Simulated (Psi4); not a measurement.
# Optimise calculation, with input and output: PN

PN (phosphorous nitride), SMILES N#P, computed with LRC-wPBEh/6-31G**, RKS, DKH2 (Psi4 1.11).

The run did not end well.

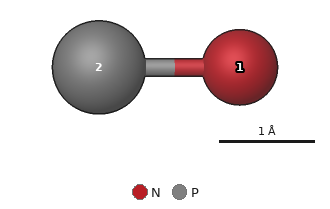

**Figure 1.** The structure as given in the input (ball-and-stick view, seen on its broad side; atoms are numbered from 1 in the order of the input). Bond lengths as drawn: N–P 1.49 Å.

Input (input.dat):
```
memory 1600 MB

molecule {
  0 1
  N
  P 1 1.490866
  units angstrom
  symmetry c1
  no_reorient
  no_com
}

set globals {
  reference               rks
  scf_type                mem_df
  geom_maxiter            50
  g_convergence           qchem
  diis                    false
  scf_initial_accelerator none
  guess                   core
  maxiter                 75
  relativistic            dkh
  dkh_order               2
}

optimize("lrc-wpbeh/6-31G**")
```

Run on 1 thread of INTEL XEON PLATINUM @ 2.10GHz (Emerald Rapids), 24 GiB of memory available, shared host.

Launch command:
```bash
psi4 -i input.dat -o output.dat -n 1
```

Output:
```
Psi4 1.11 release

Relativistic analytic gradients are not implemented yet, re-routing to finite differences.

         ----------------------------------------------------------
                                   FINDIF
         ----------------------------------------------------------

  Using finite-differences of energies to determine gradients.
    Generating geometries for use with 3-point formula.
    Displacement size will be 5.00e-03.
    Number of atoms is 2.
    Number of symmetric SALCs is 1.
    Translations projected? 1. Rotations projected? 1.
    Number of geometries (including reference) is 3.
 3 displacements needed ...

  //>>>>>>>>>>>>>>>>>>>>>>>>>>>>>>>>>>>//
  //    FiniteDifference Computations  //
  //<<<<<<<<<<<<<<<<<<<<<<<<<<<<<<<<<<<//
```

What the run reported:

| quantity | value |
| --- | --- |
| outcome | not converged |
| wall time | 7.8 s |
| peak memory | 0.22 GiB |

What went wrong:

Some settings of this run were drawn to be unusual or wrong (diis set to false; scf_initial_accelerator set to none; guess set to core; maxiter set to 75). The run did not converge: “psi4.driver.p4util.exceptions.SCFConvergenceError: Could not converge SCF” Its last values are not results.
